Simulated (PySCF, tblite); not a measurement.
# C3H4F3GeN3: geometry, infrared bands and NMR shifts

What infrared bands and NMR shifts should C3H4F3GeN3 (`FC(F)(F)c1nnc[n]1[GeH3]`) show?

Computed with tblite 0.8.0 and PySCF 2.14.0, with density-fitted response routines of our own, on a single molecule in the gas phase. Atoms are numbered from 0 throughout.

**1. The starting structure**

14 atoms, charge 0, multiplicity 1; geometry from: force field or distance geometry start.

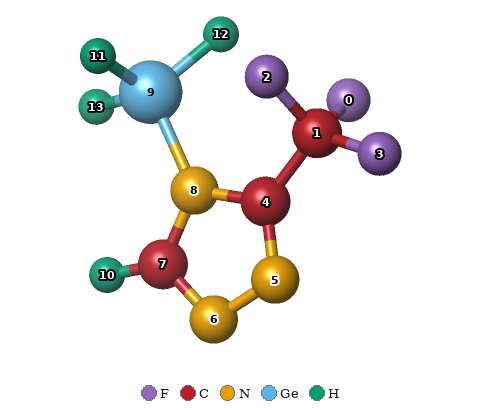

The starting geometry (fluorine purple, carbon red, nitrogen amber, germanium blue, hydrogen teal), atoms numbered.

**2. Geometry optimisation with GFN2-xTB**

What the job is given:

```
{"job": {"kind": "relax", "xc": "GFN2-xTB", "basis": "xTB"}, "charge": 0, "multiplicity": 1}
F     -1.213400    -1.516500    -1.411500
C     -1.569500    -1.011800    -0.166300
F     -0.936900    -1.778700     0.824600
F     -2.928800    -1.067800    -0.069500
C     -1.019500     0.358500    -0.043200
N     -1.613000     1.541800    -0.041200
N     -0.718400     2.519200     0.070100
C      0.493100     1.929700     0.140000
N      0.327800     0.581800     0.061100
Ge     1.652200    -0.731400     0.101500
H      1.446200     2.412200     0.228900
H      1.944700    -1.231800     1.532900
H      1.170300    -1.918500    -0.787400
H      2.964400    -0.087100    -0.462100
```

On the command line:

```
OMP_NUM_THREADS=1 python probes_run.py task.json out
```

The driver reads the jobs from task.json and runs them one after another.

What it wrote:

```text
step      E/eV     max force
  0    -907.55245    2.368
  1    -907.81425    1.212
  2    -907.94502    1.009
  3    -907.98743    0.308
  4    -907.99361    0.217
  5    -908.00095    0.238
  6    -908.00521    0.180
  7    -908.01000    0.178
  8    -908.01393    0.174
  9    -908.01724    0.157
 10    -908.01961    0.121
 11    -908.02149    0.105
 12    -908.02293    0.097
 13    -908.02382    0.080
 14    -908.02433    0.056
 15    -908.02486    0.058
 16    -908.02575    0.113
 17    -908.02697    0.152
 18    -908.02819    0.123
 19    -908.02910    0.064
 20    -908.02979    0.068
 21    -908.03046    0.086
 22    -908.03115    0.086
 23    -908.03179    0.052
 24    -908.03246    0.060
 25    -908.03329    0.093
 26    -908.03421    0.107
 27    -908.03491    0.067
 28    -908.03533    0.045
 29    -908.03570    0.058
 30    -908.03621    0.097
 31    -908.03691    0.106
 32    -908.03766    0.073
 33    -908.03840    0.071
 34    -908.03918    0.082
 35    -908.04011    0.118
 36    -908.04097    0.100
 37    -908.04148    0.048
 38    -908.04170    0.037
 39    -908.04180    0.028
 40    -908.04189    0.022
 41    -908.04198    0.023
 42    -908.04209    0.028
 43    -908.04221    0.040
 44    -908.04236    0.040
 45    -908.04250    0.026
 46    -908.04260    0.020
 47    -908.04269    0.022
 48    -908.04278    0.032
 49    -908.04287    0.026
 50    -908.04296    0.025
 51    -908.04303    0.021
 52    -908.04308    0.015
 53    -908.04311    0.010
 54    -908.04313    0.013
 55    -908.04316    0.019
 56    -908.04321    0.023
 57    -908.04325    0.019
 58    -908.04328    0.011
 59    -908.04330    0.010
 60    -908.04331    0.012
 61    -908.04333    0.010
 62    -908.04334    0.008
```

Relaxation path: (not every step is listed)

```csv
step,energy from step 0 (eV),largest force (eV/Å)
0,0.0000,2.3682
1,-0.2618,1.2119
2,-0.3926,1.0094
3,-0.4350,0.3084
4,-0.4412,0.2166
5,-0.4485,0.2375
6,-0.4528,0.1797
7,-0.4575,0.1779
8,-0.4615,0.1743
12,-0.4705,0.0969
16,-0.4733,0.1132
20,-0.4773,0.0681
24,-0.4800,0.0601
28,-0.4829,0.0448
32,-0.4852,0.0734
36,-0.4885,0.0997
40,-0.4894,0.0222
44,-0.4899,0.0400
48,-0.4903,0.0316
52,-0.4906,0.0149
56,-0.4908,0.0230
57,-0.4908,0.0191
58,-0.4908,0.0108
59,-0.4909,0.0099
60,-0.4909,0.0117
61,-0.4909,0.0105
62,-0.4909,0.0081
```

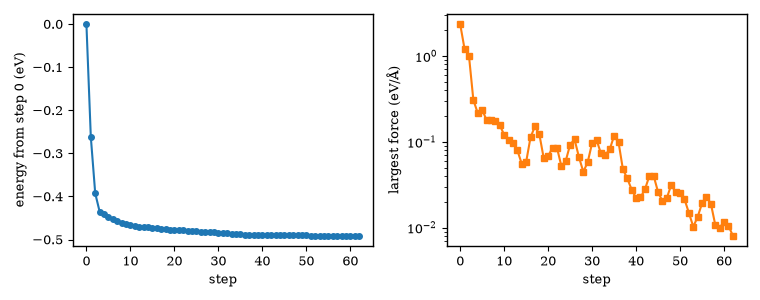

Energy and largest force along the relaxation.

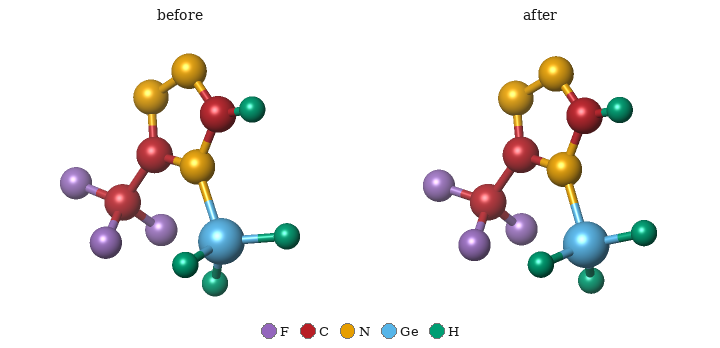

Before and after, at one scale.

Distances of close pairs at the start and the end, largest changes first:

```csv
bond,before (Å),after (Å),change (Å)
Ge9–H12,1.559,1.486,-0.074
Ge9–H13,1.567,1.495,-0.072
Ge9–H11,1.544,1.489,-0.055
N6–C7,1.349,1.298,-0.051
C1–F3,1.364,1.320,-0.044
F0–C1,1.390,1.348,-0.042
C1–F2,1.404,1.362,-0.042
C4–N5,1.324,1.300,-0.024
```

The next job starts from the end point, and lists it.

**3. Infrared spectrum with GFN2-xTB**

What the job is given:

```
{"job": {"kind": "ir", "xc": "GFN2-xTB", "basis": "xTB"}, "charge": 0, "multiplicity": 1}
F     -1.302399    -1.518603    -1.340706
C     -1.536629    -0.976787    -0.128794
F     -0.885583    -1.797685     0.741413
F     -2.828916    -1.079939     0.118623
C     -0.982013     0.391559    -0.034607
N     -1.605958     1.532070    -0.033387
N     -0.673482     2.486746     0.034275
C      0.488082     1.908677     0.067969
N      0.370917     0.552396     0.026222
Ge     1.660914    -0.792788     0.094863
H      1.431425     2.413853     0.120292
H      1.644743    -1.322693     1.486451
H      1.313943    -1.775652    -0.963598
H      2.904277    -0.021627    -0.211182
```

What it wrote:

```text
mode    cm-1     km/mol
  1      56.3      1.72
  2     116.6      1.70
  3     124.8      8.21
  4     147.4      3.77
  5     193.0      1.08
  6     214.3      1.64
  7     275.1     24.51
  8     368.9      1.86
  9     370.5     17.95
 10     405.7      2.60
 11     493.5      6.46
 12     530.9     20.97
 13     578.1     84.35
 14     607.1     46.86
 15     663.1     19.94
 16     686.4     30.85
 17     711.7     17.51
 18     747.9    204.71
 19     811.6     99.75
 20     818.9      7.79
 21     831.1     91.25
 22     955.4     31.22
 23     974.4    259.34
 24    1003.8    163.71
 25    1073.4     29.66
 26    1103.7    173.41
 27    1159.5     57.23
 28    1201.2    196.63
 29    1280.6     50.12
 30    1373.6    132.90
 31    1466.9    101.59
 32    1542.1     45.36
 33    2028.7     59.40
 34    2104.6    313.61
 35    2136.0    304.34
 36    3170.6      5.16
```

The strongest bands and the atoms that carry them (share of the mass-weighted mode):

```csv
cm⁻¹,km/mol,atoms
748,204.7,"H12 37 %, H11 35 %, H13 24 %"
974,259.3,"C1 65 %, F2 19 %"
1004,163.7,"C1 36 %, F0 17 %, N8 16 %, C7 11 %"
1104,173.4,"C1 30 %, H10 26 %, N5 15 %, F3 11 %"
1201,196.6,"C1 35 %, N8 28 %"
1374,132.9,"C4 54 %, N8 20 %, C1 11 %"
2105,313.6,"H11 54 %, H13 39 %"
2136,304.3,"H12 77 %, H11 18 %"
```

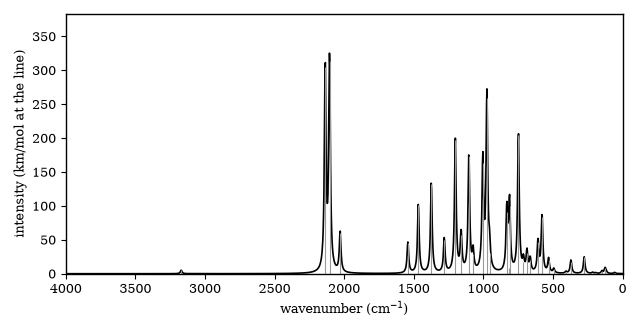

The infrared spectrum from these modes, unscaled. Lines are broadened to a width of 14 cm⁻¹ (Lorentzian).

**4. Nuclear shieldings: PBE0/pcSseg-1**

Settings changed since step 3:

```diff
@@ -1,2 +1,2 @@
-{"job": {"kind": "ir", "xc": "GFN2-xTB", "basis": "xTB"}, "charge": 0, "multiplicity": 1}
+{"job": {"kind": "nmr", "xc": "PBE0", "basis": "pcSseg-1"}, "charge": 0, "multiplicity": 1}
 F     -1.302399    -1.518603    -1.340706
```

Method: GIAO PBE0/pcSseg-1 NMR shielding, non-relativistic, gas phase.

What it wrote:

```text
coarse grid: 64104 points
cycle   1  E = -2656.1627825507  dE =  1.431e+00  |g| = 1.263e+00  |ddm| = 3.805e+00
cycle   2  E = -2655.8901236342  dE =  2.727e-01  |g| = 1.775e+00  |ddm| = 1.733e+00
cycle   3  E = -2656.3439423637  dE = -4.538e-01  |g| = 3.202e-01  |ddm| = 1.242e+00
cycle   4  E = -2656.3605698786  dE = -1.663e-02  |g| = 1.326e-01  |ddm| = 2.990e-01
cycle   5  E = -2656.3639403922  dE = -3.371e-03  |g| = 3.865e-02  |ddm| = 1.169e-01
cycle   6  E = -2656.3641860350  dE = -2.456e-04  |g| = 7.486e-03  |ddm| = 2.818e-02
cycle   7  E = -2656.3641949949  dE = -8.960e-06  |g| = 2.709e-03  |ddm| = 7.129e-03
final grid: 135944 points
cycle   8  E = -2656.3642401466  dE =  2.233e-06  |g| = 4.135e-03  |ddm| = 6.205e-03
cycle   9  E = -2656.3642334653  dE =  6.681e-06  |g| = 6.718e-03  |ddm| = 9.330e-03
cycle  10  E = -2656.3642440062  dE = -1.054e-05  |g| = 4.527e-04  |ddm| = 5.897e-03
cycle  11  E = -2656.3642440329  dE = -2.668e-08  |g| = 4.027e-05  |ddm| = 2.520e-04
cycle  12  E = -2656.3642440332  dE = -3.261e-10  |g| = 9.741e-06  |ddm| = 3.138e-05
converged SCF energy = -2656.3642440332

GIAO shielding tensors (ppm)
atom      isotropic    diamagn.    paramagn.     s11        s22        s33       span
  0 F      234.056     474.641    -240.585    152.199    227.422    322.547    170.348
  1 C       56.592     240.131    -183.538     44.490     54.589     70.698     26.208
  2 F      228.809     477.569    -248.759    151.061    220.254    315.113    164.051
  3 F      266.348     466.554    -200.206    190.927    270.056    338.061    147.134
  4 C       34.442     256.135    -221.694    -56.123     58.590    100.858    156.982
  5 N     -109.766     326.784    -436.550   -388.647   -126.753    186.100    574.747
  6 N     -102.300     328.249    -430.549   -363.103   -119.982    176.186    539.290
  7 C       36.770     250.327    -213.557    -52.763     58.218    104.854    157.616
  8 N       84.011     338.679    -254.668    -21.011     79.728    193.317    214.329
  9 Ge    1481.292    2756.713   -1275.421   1412.667   1439.819   1591.389    178.721
 10 H       23.786      30.574      -6.788     19.974     23.282     28.102      8.128
 11 H       26.611      29.038      -2.427     19.653     22.487     37.694     18.041
 12 H       26.368      29.081      -2.713     18.348     24.176     36.579     18.231
 13 H       26.763      29.170      -2.407     18.971     22.808     38.511     19.539
```

Run time: 50 s. Hardware: 1 thread of Arm Neoverse V1, shared host; peak memory 1 GiB.

Shifts follow as δ = σ(reference) − σ, with reference shieldings (ppm) from runs at the same level and on the same kind of geometry: ¹H TMS 31.72, ¹³C TMS 186.9, ¹⁹F CFCl3 170.9, ¹⁵N NH3 267.7, ⁷³Ge GeMe4 1331. The references are single molecules in the gas phase, so shifts against H2O, NH3, PH3, H3PO4 or CFCl3 are not on the usual liquid scales and can be off by tens of ppm. Atoms listed in one row are averaged.

```csv
atoms,environment,σ (ppm),δ (ppm)
C4,substituted aromatic carbon next to a ring nitrogen,34.4,152.5
C7,aromatic CH between two ring heteroatoms,36.8,150.2
C1,CF3 carbon,56.6,130.3
H10,hydrogen on an aromatic CH between two ring heteroatoms,23.79,7.93
"H11, H12, H13",hydrogen on a germanium bonded to N,26.58,5.14
"F0, F2, F3",fluorine of a CF3 group,243.1,-72.1
N5,pyridine-type nitrogen of an azole,-109.8,377.5
N6,pyridine-type nitrogen of an azole,-102.3,370.0
N8,pyrrole-type ring nitrogen,84.0,183.7
Ge9,"germanium bonded to N, 3 H",1481,-150
```

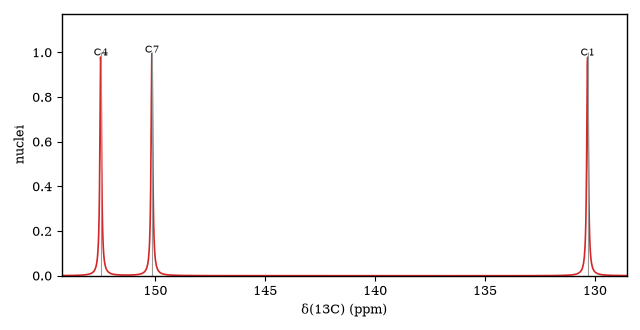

¹³C lines at the computed shifts, without couplings. Lines are broadened to a width of 0.09 ppm (Lorentzian).

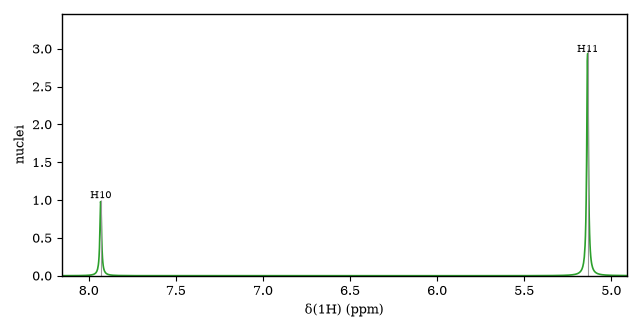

¹H lines at the computed shifts, without couplings. Lines are broadened to a width of 0.01 ppm (Lorentzian).

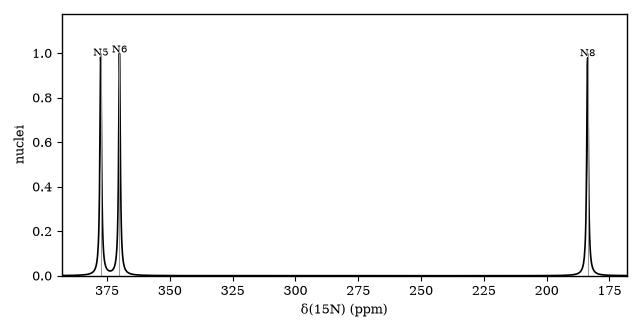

¹⁵N lines at the computed shifts, without couplings. Lines are broadened to a width of 0.78 ppm (Lorentzian).

Charges from the same density, by scheme (e):

```csv
atoms,Mulliken,IAO,Hirshfeld,ESP fit
"F0, F2, F3",-0.27,-0.27,-0.08,-0.15
C1,0.91,0.80,0.26,0.34
C4,0.28,0.10,0.03,0.46
N5,-0.26,-0.19,-0.14,-0.34
N6,-0.26,-0.21,-0.15,-0.36
C7,0.30,0.03,0.04,0.32
N8,-0.85,-0.33,-0.11,-0.33
Ge9,0.49,0.64,0.38,0.38
```

IAO charges:

F0 -0.28; C1 0.80; F2 -0.29; F3 -0.24; C4 0.10; N5 -0.19; N6 -0.21; C7 0.03; N8 -0.33; Ge9 0.64; H10 0.18; H11 -0.07; H12 -0.06; H13 -0.09

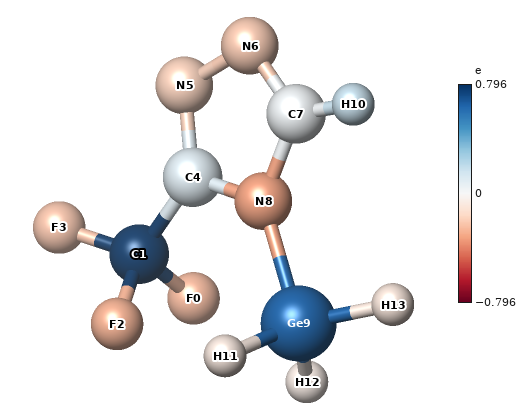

IAO charges, as colours on the atoms.

Mayer bond orders: F0–C1 0.97, C1–F2 0.92, C1–F3 1.05, C1–C4 0.98, C4–N5 1.60, N5–N6 1.24, N6–C7 1.63, C7–N8 1.20, N8–Ge9 0.58, N8–C4 1.06.

Ring of atoms C4, N5, N6, C7, N8: NICS(0) -11.4, NICS(1) -11.9, NICS(1)zz -30.9 ppm (means of both faces).

Orbitals, density, ELF and potential are computed afterwards from the orbital file.

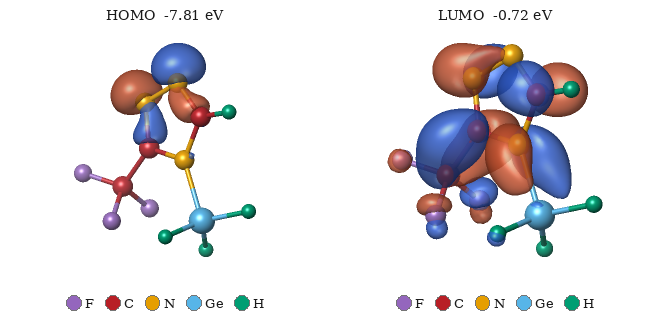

Frontier orbitals at PBE0/pcSseg-1; each surface holds 70 % of the orbital's density, blue and red mark the sign.

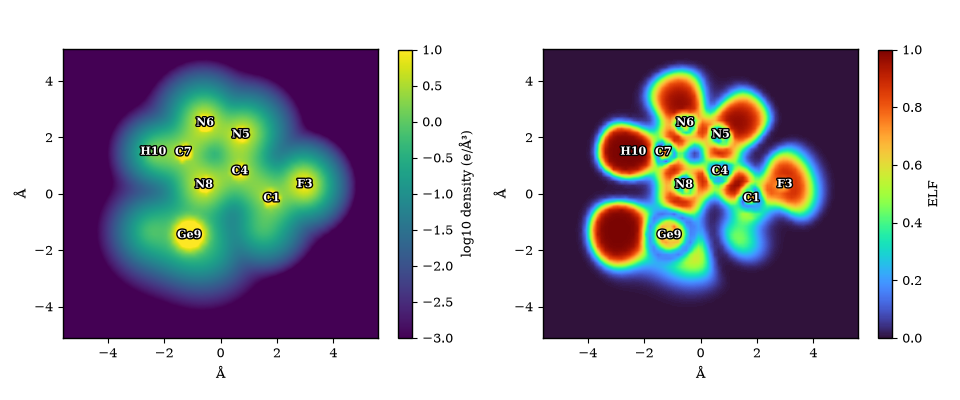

Density (left) and ELF (right) in a plane through or near 9 of the atoms.

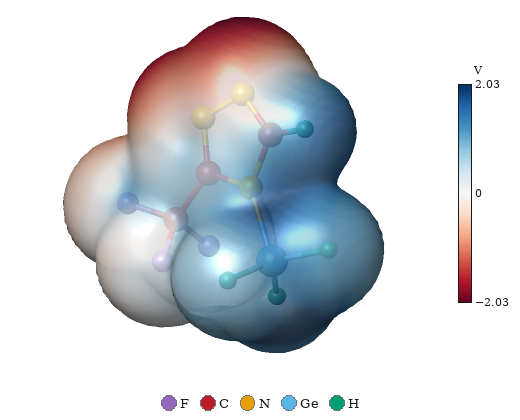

The potential that a unit positive charge feels on the 0.002 e/bohr³ surface, from -1.96 V near N6 to 2.03 V near H13.

**5. Outcome**

| quantity | value |
| --- | --- |
| strongest single infrared mode (GFN2-xTB) | 2105 cm⁻¹, 314 km/mol |
| zero-point energy (GFN2-xTB) | 46.2 kcal/mol |
| ¹³C shifts against TMS (PBE0/pcSseg-1) | 152.5, 150.2, 130.3 ppm |
| ¹H shifts against TMS (PBE0/pcSseg-1, means over atoms taken as alike) | 7.93, 5.14 ppm |
| ¹⁹F shifts against CFCl3 (PBE0/pcSseg-1, means over atoms taken as alike) | -72.1 ppm |
| ¹⁵N shifts against NH3 (PBE0/pcSseg-1) | 377.5, 370.0, 183.7 ppm |
| ⁷³Ge shifts against GeMe4 (PBE0/pcSseg-1) | -150 ppm |
| surface potential, least and greatest | -1.96 V and 2.03 V |

**Reading.** Relaxing lowered the energy by 0.491 eV in 62 steps; the close pair that moved most is Ge9–H12, from 1.559 to 1.486 Å. All 36 modes are real, so the xTB geometry is a minimum. The strongest single mode, at 2105 cm⁻¹, moves mainly H11 and H13. GFN2-xTB is a fitted tight-binding method: band positions and strengths are rough. Its intensities can rank the bands wrongly. At PBE0/pcSseg-1: Shielding is most anisotropic at N5 (span 575 ppm, paramagnetic term -437 ppm). NICS(1)zz of -31 ppm above the planar ring from C4 marks a diatropic (aromatic) ring current. At PBE0/pcSseg-1, counted by nearest atom on the grid, the HOMO lies on N5, N6 about 41 % each; C4, C7 about 7 % each, the LUMO on C4 24 %; N5, N8 about 16 % each. Spin-orbit coupling is left out, which matters for shieldings and couplings at and beside the heavy atoms.
